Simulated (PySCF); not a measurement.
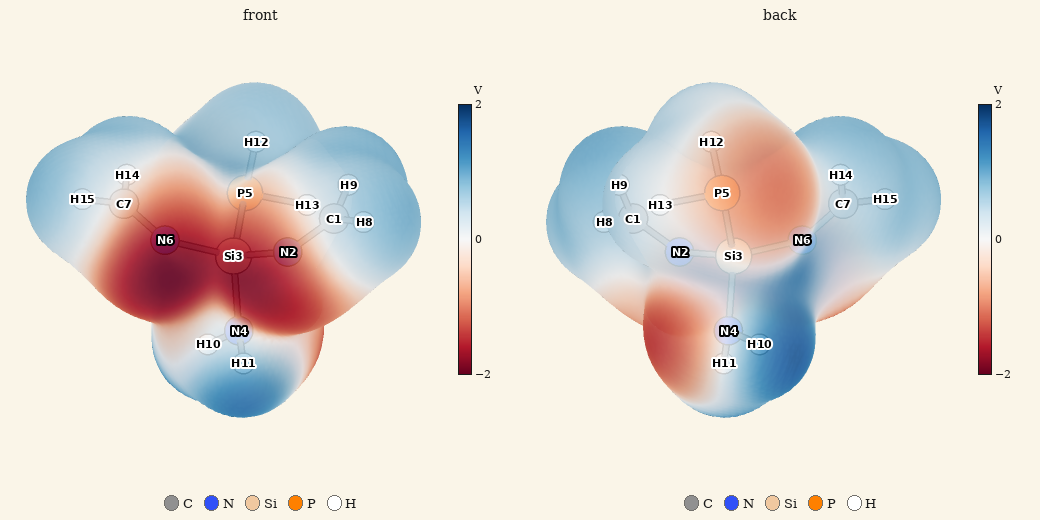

The picture shows: C$_{2}$H$_{8}$N$_{3}$PSi. The molecular electrostatic potential painted on the density surface at 0.002 e/bohr³, seen from the front and from behind; red is negative and blue positive.

Geometry: GFN2-xTB.

All numbers below come from PBE0/pcSseg-1, SCF density, gas phase, non-relativistic in PySCF.

Input file:

```
{"job": {"kind": "nmr", "xc": "PBE0", "basis": "pcSseg-1"}, "charge": 0, "multiplicity": 1}
C      2.236369    -0.808350     0.734109
N      1.018061    -1.060714     0.780613
Si    -0.278409    -0.347378    -0.131471
N     -0.951259    -1.664294    -1.019798
P      0.223918     1.283058    -1.622289
N     -1.322878     0.261450     1.127377
C     -1.846938     1.391936     1.173690
H      2.918694    -1.356653     1.377778
H      2.695847    -0.056242     0.079544
H     -1.790796    -1.486203    -1.546765
H     -1.042737    -2.531424    -0.516096
H      1.030571     1.960181    -0.722093
H      1.296874     0.601524    -2.160241
H     -1.678042     2.181944     0.429022
H     -2.513688     1.639156     1.994707
```

Launched as:

```sh
OMP_NUM_THREADS=1 python probes_run.py task.json out
```

Question: Where is the surface potential most negative and most positive?

Answer: The most negative region (about −1.9 V, or −44 kcal/mol for a unit charge) lies over N6, the most positive (about +1.6 V, or +37 kcal/mol for a unit charge) over H10. N6 is a likely acceptor of a hydrogen bond.

The PBE0/pcSseg-1 NMR shielding run behind this (15 atoms in its input) took 34 s on one thread of Arm Neoverse V1, with a peak memory of 0.78 GiB. The host was shared with other jobs.
